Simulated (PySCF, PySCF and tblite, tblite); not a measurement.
# C5H10FN: a scan of pyramidal angle

Aim: follow energy and NMR parameters of C5H10FN (`CN1CC[C@@H](F)C1`) along pyramidal angle.

Computed with tblite 0.8.0 (tight binding) and PySCF 2.14.0 (DFT, with response routines of our own); each step states its level. Atoms count from 0 throughout.

## 1. The starting structure

17 atoms, charge 0, multiplicity 1; geometry from: force field or distance geometry start.

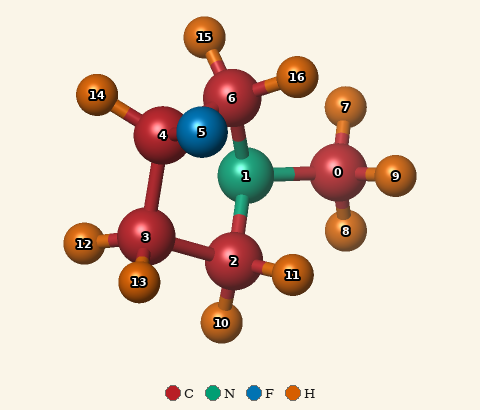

The starting geometry (carbon red, nitrogen teal, fluorine blue, hydrogen orange), atoms numbered.

## 2. GFN2-xTB relaxation, start minimum

Job settings and geometry (Å):

```
{"job": {"xc": "GFN2-xTB", "basis": "xTB", "kind": "relax"}, "charge": 0, "multiplicity": 1}
C      2.093500    -0.225100    -0.096300
N      0.697200    -0.011700    -0.510500
C     -0.152800    -1.145300    -0.134700
C     -1.546600    -0.544100    -0.353600
C     -1.403500     0.860200     0.197800
F     -1.820000     0.877800     1.486600
C      0.097300     1.163400     0.139200
H      2.704400     0.643800    -0.377200
H      2.509500    -1.100000    -0.603200
H      2.182400    -0.374300     0.989700
H      0.001800    -2.013000    -0.783000
H     -0.031500    -1.445200     0.910800
H     -1.790900    -0.525500    -1.404900
H     -2.313200    -1.123500     0.176200
H     -2.008500     1.591000    -0.367600
H      0.298500     2.055900    -0.441800
H      0.475400     1.327600     1.162700
```

Command:

```console
> OMP_NUM_THREADS=1 python ens_run.py task.json out
```

The driver reads the study from task.json and runs its stages one after another.

Log:

```text
step      E/eV     max force
  0    -638.55621    1.152
  1    -638.60192    0.371
  2    -638.61240    0.245
  3    -638.62091    0.219
  4    -638.62588    0.191
  5    -638.63064    0.130
  6    -638.63285    0.092
  7    -638.63403    0.095
  8    -638.63475    0.083
  9    -638.63525    0.069
 10    -638.63552    0.042
 11    -638.63571    0.042
 12    -638.63593    0.044
 13    -638.63618    0.051
 14    -638.63638    0.042
 15    -638.63651    0.030
 16    -638.63661    0.028
 17    -638.63672    0.031
 18    -638.63681    0.031
 19    -638.63688    0.018
 20    -638.63692    0.016
 21    -638.63696    0.015
 22    -638.63700    0.017
 23    -638.63702    0.013
 24    -638.63703    0.007
 25    -638.63704    0.007
 26    -638.63705    0.009
 27    -638.63706    0.009
 28    -638.63707    0.009
 29    -638.63709    0.010
 30    -638.63712    0.013
 31    -638.63715    0.018
 32    -638.63720    0.022
 33    -638.63727    0.023
 34    -638.63736    0.025
 35    -638.63744    0.023
 36    -638.63753    0.022
 37    -638.63762    0.023
 38    -638.63771    0.019
 39    -638.63780    0.024
 40    -638.63787    0.018
 41    -638.63793    0.018
 42    -638.63797    0.017
 43    -638.63800    0.012
 44    -638.63802    0.010
 45    -638.63803    0.008
 46    -638.63805    0.008
 47    -638.63806    0.009
 48    -638.63808    0.009
 49    -638.63809    0.008
 50    -638.63810    0.008
 51    -638.63812    0.010
 52    -638.63814    0.011
 53    -638.63816    0.010
 54    -638.63817    0.010
 55    -638.63819    0.010
 56    -638.63820    0.009
 57    -638.63822    0.008
 58    -638.63823    0.007
 59    -638.63823    0.007
 60    -638.63824    0.007
 61    -638.63825    0.008
 62    -638.63826    0.009
 63    -638.63828    0.010
 64    -638.63830    0.010
 65    -638.63832    0.012
 66    -638.63834    0.011
 67    -638.63836    0.007
 68    -638.63836    0.005
 69    -638.63837    0.005
 70    -638.63837    0.004
 71    -638.63837    0.004
 72    -638.63838    0.004
 73    -638.63838    0.003
```

Gain 0.082 eV; displacement 0.07 Å root mean square.

## 3. Relaxed scan, pyramidal angle

Job settings and geometry (Å):

```
{"job": {"xc": "GFN2-xTB", "basis": "xTB", "coordinate": [["t", [6, 0, 2, 1], 0.3333333333333333], ["t", [0, 2, 6, 1], 0.3333333333333333], ["t", [2, 6, 0, 1], 0.3333333333333333]], "kind": "drive"}, "charge": 0, "multiplicity": 1}
C      2.093206    -0.213359    -0.119347
N      0.705205    -0.021653    -0.458436
C     -0.152781    -1.146521    -0.131003
C     -1.550169    -0.569635    -0.334181
C     -1.408328     0.872527     0.161866
F     -1.921036     0.991883     1.440708
C      0.101986     1.137397     0.180112
H      2.657664     0.666249    -0.425326
H      2.472587    -1.077749    -0.662014
H      2.250364    -0.376387     0.959441
H      0.062627    -1.985326    -0.794007
H     -0.020898    -1.476249     0.914214
H     -1.808575    -0.569767    -1.391557
H     -2.317090    -1.100354     0.225894
H     -1.969541     1.590863    -0.442597
H      0.377410     2.042982    -0.363740
H      0.420371     1.247129     1.230062
```

Log:

```text
point  coordinate     E/eV
  0     32.400     -638.63836
  1     38.900     -638.57129
```

## 4. Relaxed scan, pyramidal angle

job is that of step 3.

Log:

```text
point  coordinate     E/eV
  0     24.000     -638.58455
  1     12.600     -638.45988
  2      0.400     -638.37615
  3    -11.800     -638.37988
  4    -23.700     -638.51167
  5    -31.800     -638.53751
  6    -38.900     -638.55315
```

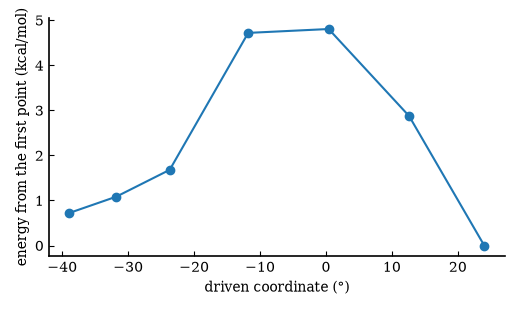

Energy along the scan.

## 5. Shieldings, coordinate held at -38.9: PBE0/pcSseg-1 in water

Job settings and geometry (Å):

```
{"job": {"kind": "nmr", "xc": "PBE0", "basis": "pcSseg-1", "solvent": "water", "every": 1, "pop": false}, "charge": 0, "multiplicity": 1}
C      2.045551    -0.333925     0.162826
N      0.643606    -0.282513     0.531916
C     -0.146891    -1.052052    -0.428977
C     -1.573421    -0.563124    -0.194532
C     -1.380678     0.917449     0.155415
F     -2.037734     1.228150     1.327727
C      0.133515     1.072848     0.317143
H      2.221215     0.004613    -0.869402
H      2.401927    -1.358563     0.261355
H      2.618105     0.296950     0.841540
H      0.163590    -0.839508    -1.465843
H     -0.031550    -2.120299    -0.240808
H     -2.219412    -0.714984    -1.056364
H     -2.007896    -1.063816     0.669765
H     -1.789522     1.603416    -0.594302
H      0.552502     1.521466    -0.597686
H      0.375580     1.711248     1.168643
```

Log:

```text
coarse grid: 13784 points
cycle   1  E = -350.6056612607  dE =  8.302e-01  |g| = 5.018e-01  |ddm| = 3.524e+00
cycle   2  E = -350.5902529329  dE =  1.541e-02  |g| = 6.266e-01  |ddm| = 7.339e-01
cycle   3  E = -350.6525470521  dE = -6.229e-02  |g| = 5.886e-02  |ddm| = 3.933e-01
cycle   4  E = -350.6530559191  dE = -5.089e-04  |g| = 2.619e-02  |ddm| = 5.055e-02
cycle   5  E = -350.6532035223  dE = -1.476e-04  |g| = 4.403e-03  |ddm| = 2.106e-02
cycle   6  E = -350.6532076121  dE = -4.090e-06  |g| = 1.041e-03  |ddm| = 4.394e-03
final grid: 132360 points
cycle   7  E = -350.7018022782  dE = -4.616e-05  |g| = 8.964e-03  |ddm| = 3.103e-02
cycle   8  E = -350.7017932107  dE =  9.067e-06  |g| = 1.139e-02  |ddm| = 1.612e-02
cycle   9  E = -350.7018216619  dE = -2.845e-05  |g| = 1.115e-03  |ddm| = 8.573e-03
cycle  10  E = -350.7018218562  dE = -1.943e-07  |g| = 2.383e-04  |ddm| = 7.816e-04
cycle  11  E = -350.7018218652  dE = -8.952e-09  |g| = 4.228e-05  |ddm| = 1.639e-04
cycle  12  E = -350.7018218655  dE = -3.186e-10  |g| = 1.670e-05  |ddm| = 4.249e-05
converged SCF energy = -350.7018218655

GIAO shielding tensors (ppm)
atom      isotropic    diamagn.    paramagn.     s11        s22        s33       span
  0 C      139.818     246.291    -106.473    101.515    132.277    185.661     84.146
  1 N      206.474     322.840    -116.367    157.962    221.535    239.925     81.963
  2 C      124.533     249.202    -124.670     89.843    111.594    172.161     82.318
  3 C      148.740     249.572    -100.831    122.386    152.681    171.154     48.768
  4 C       88.384     246.311    -157.927     50.486     79.955    134.710     84.223
  5 F      370.761     472.872    -102.111    327.492    375.546    409.247     81.756
  6 C      116.403     248.620    -132.218     92.086    104.182    152.940     60.854
  7 H       30.253      29.944       0.309     27.000     27.849     35.912      8.912
  8 H       28.964      29.224      -0.260     24.383     26.194     36.315     11.933
  9 H       28.966      29.162      -0.196     24.428     26.077     36.394     11.967
 10 H       30.050      31.845      -1.795     25.521     29.726     34.903      9.382
 11 H       28.493      30.833      -2.340     24.294     26.451     34.735     10.441
 12 H       29.249      29.228       0.021     25.305     26.953     35.488     10.183
 13 H       29.580      30.033      -0.454     25.555     27.894     35.291      9.735
 14 H       26.221      29.536      -3.315     22.746     26.505     29.413      6.667
 15 H       29.697      31.481      -1.784     25.454     29.639     33.997      8.543
 16 H       28.338      30.399      -2.061     24.776     26.453     33.784      9.008
```

It took 24 s on 1 thread of Arm Neoverse V1, shared host; peak memory 0.86 GiB.

This run: HOMO -6.71 eV, LUMO 1.62 eV; dipole 3.30 D.

Orbitals, density, ELF and potential are computed afterwards from the orbital file.

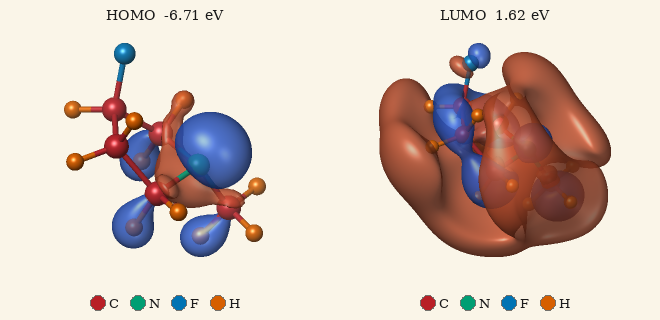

Frontier orbitals at PBE0/pcSseg-1; each surface holds 70 % of the orbital's density, blue and red mark the sign.

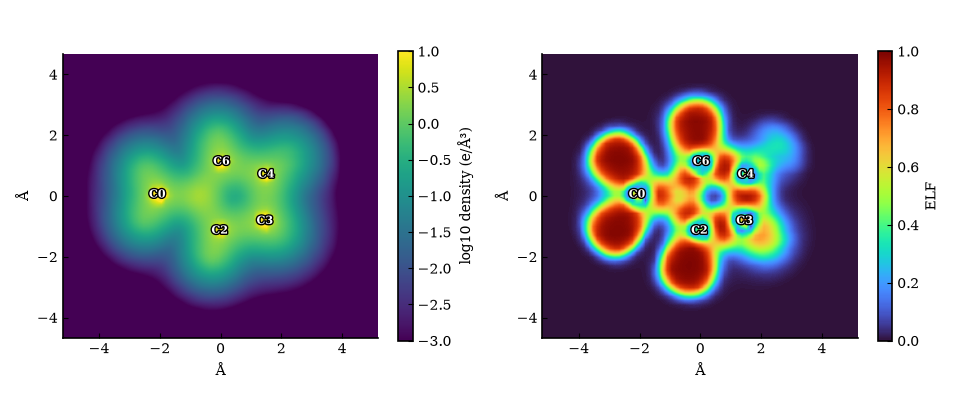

Density (left) and ELF (right) in a plane through or near 5 of the atoms.

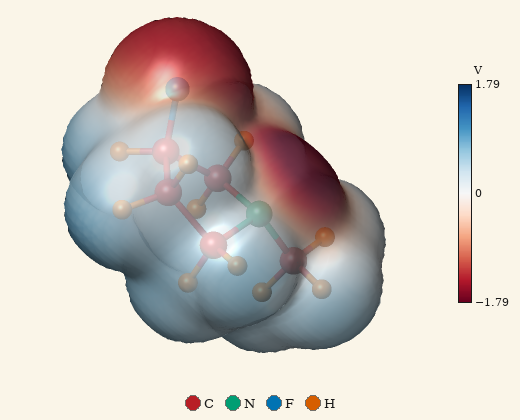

The potential that a unit positive charge feels on the 0.002 e/bohr³ surface, from -1.79 V near N1 to 1.08 V near H14.

## 6. Shieldings, coordinate held at 0.4: PBE0/pcSseg-1 in water

Job settings and geometry (Å):

```
{"job": {"kind": "nmr", "xc": "PBE0", "basis": "pcSseg-1", "solvent": "water", "every": 1, "pop": false}, "charge": 0, "multiplicity": 1}
C      2.134445    -0.225147    -0.116613
N      0.722512    -0.095630     0.023838
C     -0.198648    -1.193761    -0.012243
C     -1.518040    -0.530587    -0.414707
C     -1.414952     0.857990     0.213861
F     -1.907188     0.824265     1.505130
C      0.083658     1.170818     0.234554
H      2.537084     0.665900    -0.604614
H      2.363400    -1.091859    -0.739210
H      2.653872    -0.350240     0.846953
H      0.126650    -1.949784    -0.733867
H     -0.305090    -1.683509     0.971944
H     -1.581508    -0.427828    -1.497393
H     -2.393035    -1.064145    -0.049760
H     -2.009526     1.618167    -0.302255
H      0.348943     1.884526    -0.560739
H      0.346988     1.626223     1.201959
```

Log:

```text
coarse grid: 13784 points
cycle   1  E = -350.5996778355  dE =  8.773e-01  |g| = 5.054e-01  |ddm| = 3.539e+00
cycle   2  E = -350.5777974102  dE =  2.188e-02  |g| = 6.534e-01  |ddm| = 8.334e-01
cycle   3  E = -350.6477948363  dE = -7.000e-02  |g| = 5.261e-02  |ddm| = 4.722e-01
cycle   4  E = -350.6482075749  dE = -4.127e-04  |g| = 2.608e-02  |ddm| = 4.991e-02
cycle   5  E = -350.6483562003  dE = -1.486e-04  |g| = 3.441e-03  |ddm| = 2.101e-02
cycle   6  E = -350.6483584269  dE = -2.227e-06  |g| = 1.180e-03  |ddm| = 3.441e-03
final grid: 132360 points
cycle   7  E = -350.6956314743  dE = -4.108e-05  |g| = 9.095e-03  |ddm| = 2.918e-02
cycle   8  E = -350.6956213954  dE =  1.008e-05  |g| = 1.170e-02  |ddm| = 1.884e-02
cycle   9  E = -350.6956517380  dE = -3.034e-05  |g| = 1.182e-03  |ddm| = 1.010e-02
cycle  10  E = -350.6956519734  dE = -2.354e-07  |g| = 1.895e-04  |ddm| = 8.318e-04
cycle  11  E = -350.6956519792  dE = -5.752e-09  |g| = 4.109e-05  |ddm| = 1.492e-04
cycle  12  E = -350.6956519795  dE = -3.027e-10  |g| = 1.619e-05  |ddm| = 5.030e-05
converged SCF energy = -350.6956519795

GIAO shielding tensors (ppm)
atom      isotropic    diamagn.    paramagn.     s11        s22        s33       span
  0 C      149.573     242.437     -92.864    125.868    132.681    190.171     64.303
  1 N      252.960     331.408     -78.447    142.273    295.249    321.360    179.087
  2 C      133.372     244.004    -110.632    101.696    124.267    174.153     72.458
  3 C      148.926     249.306    -100.380    129.515    152.565    164.699     35.184
  4 C       86.355     246.536    -160.181     53.786     78.815    126.465     72.679
  5 F      377.036     475.062     -98.025    309.463    386.856    434.790    125.327
  6 C      124.919     244.256    -119.337    102.680    119.787    152.290     49.610
  7 H       28.940      28.868       0.072     24.484     26.339     35.999     11.515
  8 H       28.863      28.922      -0.059     24.182     26.605     35.801     11.619
  9 H       28.755      28.169       0.586     23.371     26.249     36.644     13.273
 10 H       28.655      30.234      -1.578     24.494     26.836     34.637     10.143
 11 H       28.262      30.113      -1.852     23.664     26.191     34.930     11.266
 12 H       29.681      30.419      -0.739     25.197     27.524     36.321     11.124
 13 H       29.688      29.379       0.309     25.995     27.065     36.003     10.008
 14 H       26.111      29.503      -3.392     22.335     25.913     30.085      7.751
 15 H       28.137      30.226      -2.089     23.915     26.290     34.206     10.290
 16 H       28.441      29.601      -1.160     24.515     26.429     34.379      9.864
```

Run time: 18 s. Hardware: 1 thread of Arm Neoverse V1, shared host; peak memory 0.88 GiB.

This run: HOMO -5.34 eV, LUMO 1.50 eV; dipole 2.52 D.

## 7. Shieldings, coordinate held at 38.9: PBE0/pcSseg-1 in water

Job settings and geometry (Å):

```
{"job": {"kind": "nmr", "xc": "PBE0", "basis": "pcSseg-1", "solvent": "water", "every": 1, "pop": false}, "charge": 0, "multiplicity": 1}
C      2.064367    -0.205879    -0.117583
N      0.704815     0.008971    -0.580478
C     -0.131768    -1.120363    -0.169476
C     -1.549030    -0.576866    -0.312226
C     -1.401932     0.878283     0.143329
F     -1.925255     1.047013     1.411799
C      0.111311     1.120106     0.168453
H      2.668024     0.668437    -0.357606
H      2.482700    -1.068149    -0.635451
H      2.114039    -0.384673     0.966226
H      0.059373    -1.979828    -0.813411
H      0.063184    -1.406306     0.876118
H     -1.866860    -0.610312    -1.352744
H     -2.271206    -1.108376     0.304076
H     -1.945710     1.583388    -0.491279
H      0.393373     2.069341    -0.290597
H      0.437391     1.125405     1.219592
```

Log:

```text
coarse grid: 13784 points
cycle   1  E = -350.6056466270  dE =  8.259e-01  |g| = 5.007e-01  |ddm| = 3.515e+00
cycle   2  E = -350.5905541340  dE =  1.509e-02  |g| = 6.240e-01  |ddm| = 7.552e-01
cycle   3  E = -350.6523734603  dE = -6.182e-02  |g| = 5.947e-02  |ddm| = 4.058e-01
cycle   4  E = -350.6528968416  dE = -5.234e-04  |g| = 2.593e-02  |ddm| = 5.266e-02
cycle   5  E = -350.6530411027  dE = -1.443e-04  |g| = 4.625e-03  |ddm| = 2.163e-02
cycle   6  E = -350.6530456341  dE = -4.531e-06  |g| = 1.149e-03  |ddm| = 4.937e-03
final grid: 132360 points
cycle   7  E = -350.7011667775  dE = -4.464e-05  |g| = 9.158e-03  |ddm| = 2.961e-02
cycle   8  E = -350.7011569209  dE =  9.857e-06  |g| = 1.174e-02  |ddm| = 1.685e-02
cycle   9  E = -350.7011869425  dE = -3.002e-05  |g| = 1.151e-03  |ddm| = 8.981e-03
cycle  10  E = -350.7011871551  dE = -2.126e-07  |g| = 2.272e-04  |ddm| = 8.242e-04
cycle  11  E = -350.7011871633  dE = -8.162e-09  |g| = 4.391e-05  |ddm| = 1.557e-04
cycle  12  E = -350.7011871636  dE = -3.440e-10  |g| = 1.746e-05  |ddm| = 4.717e-05
converged SCF energy = -350.7011871636

GIAO shielding tensors (ppm)
atom      isotropic    diamagn.    paramagn.     s11        s22        s33       span
  0 C      139.248     246.285    -107.038    100.824    131.676    185.243     84.419
  1 N      205.841     322.756    -116.915    147.394    222.140    247.989    100.595
  2 C      125.449     248.904    -123.455     94.398    110.695    171.253     76.855
  3 C      148.565     249.181    -100.616    123.421    154.017    168.257     44.835
  4 C       88.344     246.432    -158.089     50.212     80.027    134.792     84.580
  5 F      377.377     473.683     -96.306    338.753    377.175    416.203     77.450
  6 C      116.715     248.705    -131.990     79.668    113.175    157.301     77.633
  7 H       28.974      29.089      -0.115     24.473     26.053     36.396     11.923
  8 H       28.936      29.201      -0.265     24.427     26.048     36.334     11.908
  9 H       30.017      29.922       0.096     26.820     27.842     35.391      8.572
 10 H       28.656      30.915      -2.259     24.374     26.623     34.971     10.597
 11 H       29.659      31.793      -2.134     25.692     29.411     33.872      8.180
 12 H       29.461      29.985      -0.523     24.932     27.423     36.028     11.096
 13 H       29.689      29.375       0.314     26.063     27.159     35.846      9.783
 14 H       26.169      29.433      -3.264     22.890     25.851     29.765      6.874
 15 H       27.959      30.396      -2.437     24.099     26.443     33.337      9.238
 16 H       29.754      31.389      -1.635     25.691     30.110     33.461      7.770
```

Wall time 18 s (1 thread of Arm Neoverse V1, shared host); peak memory 0.88 GiB.

Key values: HOMO -6.72 eV, LUMO 1.62 eV; dipole 1.32 D.

## 8. Shieldings, coordinate held at -23.7: PBE0/pcSseg-1 in water

Job settings and geometry (Å):

```
{"job": {"kind": "nmr", "xc": "PBE0", "basis": "pcSseg-1", "solvent": "water", "every": 1, "pop": false}, "charge": 0, "multiplicity": 1}
C      2.080312    -0.239028    -0.123081
N      0.730985    -0.176137     0.357586
C     -0.208757    -1.199815    -0.068568
C     -1.479217    -0.452891    -0.490680
C     -1.393168     0.854562     0.291288
F     -1.926607     0.689176     1.553542
C      0.105198     1.127450     0.382163
H      2.171520    -0.015659    -1.201051
H      2.478794    -1.234878     0.061307
H      2.683689     0.481402     0.427906
H      0.195167    -1.803020    -0.888035
H     -0.419120    -1.865188     0.777850
H     -1.466004    -0.229898    -1.557776
H     -2.389620    -0.998578    -0.253065
H     -1.957410     1.677464    -0.159619
H      0.417570     1.756409    -0.468830
H      0.350436     1.651700     1.310930
```

Log:

```text
coarse grid: 13784 points
cycle   1  E = -350.6034277288  dE =  8.495e-01  |g| = 5.062e-01  |ddm| = 3.512e+00
cycle   2  E = -350.5846490795  dE =  1.878e-02  |g| = 6.427e-01  |ddm| = 8.029e-01
cycle   3  E = -350.6517142799  dE = -6.707e-02  |g| = 5.675e-02  |ddm| = 4.447e-01
cycle   4  E = -350.6521973671  dE = -4.831e-04  |g| = 2.549e-02  |ddm| = 5.061e-02
cycle   5  E = -350.6523376263  dE = -1.403e-04  |g| = 4.271e-03  |ddm| = 2.129e-02
cycle   6  E = -350.6523414420  dE = -3.816e-06  |g| = 1.004e-03  |ddm| = 4.379e-03
final grid: 132360 points
cycle   7  E = -350.6991268443  dE = -4.337e-05  |g| = 8.882e-03  |ddm| = 2.941e-02
cycle   8  E = -350.6991174685  dE =  9.376e-06  |g| = 1.143e-02  |ddm| = 1.700e-02
cycle   9  E = -350.6991457596  dE = -2.829e-05  |g| = 1.085e-03  |ddm| = 9.184e-03
cycle  10  E = -350.6991459555  dE = -1.959e-07  |g| = 1.988e-04  |ddm| = 7.710e-04
cycle  11  E = -350.6991459619  dE = -6.369e-09  |g| = 3.755e-05  |ddm| = 1.447e-04
cycle  12  E = -350.6991459621  dE = -2.545e-10  |g| = 1.448e-05  |ddm| = 4.423e-05
converged SCF energy = -350.6991459621

GIAO shielding tensors (ppm)
atom      isotropic    diamagn.    paramagn.     s11        s22        s33       span
  0 C      146.170     244.218     -98.048    122.623    129.951    185.937     63.314
  1 N      241.819     326.831     -85.011    142.462    286.474    296.522    154.060
  2 C      132.724     244.650    -111.926     97.144    123.328    177.700     80.556
  3 C      150.684     250.184     -99.500    128.100    151.004    172.948     44.848
  4 C       85.809     245.900    -160.091     54.969     79.134    123.326     68.357
  5 F      380.727     475.015     -94.288    318.268    396.832    427.080    108.812
  6 C      122.632     245.630    -122.997     96.967    119.333    151.597     54.630
  7 H       29.307      29.372      -0.066     24.617     27.326     35.977     11.360
  8 H       28.983      28.908       0.075     24.272     26.419     36.259     11.987
  9 H       29.128      28.855       0.273     24.301     26.516     36.568     12.266
 10 H       28.874      30.526      -1.653     24.378     28.098     34.145      9.767
 11 H       28.052      30.191      -2.139     23.055     26.281     34.820     11.765
 12 H       29.616      30.512      -0.896     25.164     27.788     35.898     10.734
 13 H       29.716      29.440       0.276     25.877     27.076     36.197     10.320
 14 H       26.160      29.551      -3.391     22.240     26.293     29.947      7.707
 15 H       28.768      30.749      -1.981     24.731     27.276     34.296      9.565
 16 H       28.195      29.776      -1.581     24.194     26.134     34.258     10.064
```

It took 18 s on 1 thread of Arm Neoverse V1, shared host; peak memory 0.88 GiB.

This run: HOMO -5.66 eV, LUMO 1.51 eV; dipole 2.99 D.

(Continued in part 2 of 4.)
